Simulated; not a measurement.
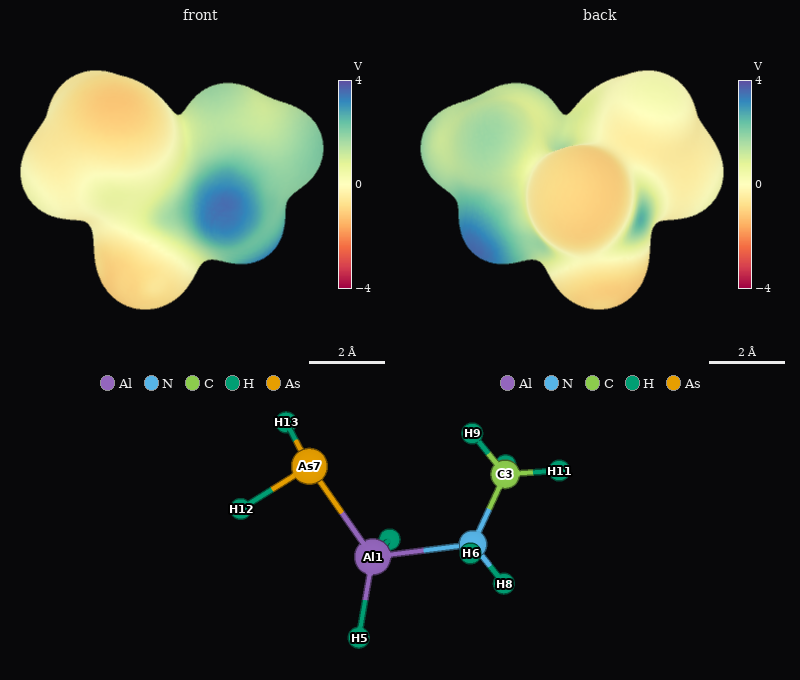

*CH9AlAsN. The electrostatic potential painted on the density surface at 0.004 e/bohr³, seen from the front and from behind; red is negative and blue positive. The bare structure is drawn below in the same view.*

The product side of a reaction path; geometry: PBE0-D4/def2-TZVP.

Computed with an electronic-structure code, RKS PBE0-D4/def2-TZVPP.

```
atom    x (Å)    y (Å)    z (Å)
  Al  -0.1060   0.8255   1.0107
   N   0.7797  -0.8782   0.2986
   C  -0.0462  -1.6425  -0.6496
   H  -1.4386   0.1750   1.6146
   H   1.0482   1.3098   2.0099
   H   1.6599  -0.6156  -0.1364
  As  -0.2655   2.0987  -1.1041
   H   1.0185  -1.4541   1.1008
   H  -0.2496  -1.0160  -1.5180
   H  -0.9942  -1.8838  -0.1700
   H   0.4444  -2.5616  -0.9755
   H  -0.0690   3.4364  -0.4114
   H  -1.7814   2.2065  -1.0694
```

> Which sites attract a positive test charge, and which a negative one?

A positive charge is drawn to the negative regions and a negative charge to the positive ones. The most negative region (about −1.1 V) lies over As7, the most positive (about +3.5 V) over H6 and H8.

Cost: the PBE0-D4/def2-TZVPP run behind this (13 atoms in its input) took 3.9 s (wall time) on 8 threads of virtual AMD Turin. Launch command: `dft run in.yaml --threads 8 --pin off --events-out ev --progress --plain --max-ram 19148MiB`. The host was shared with other jobs. The program was a development build.
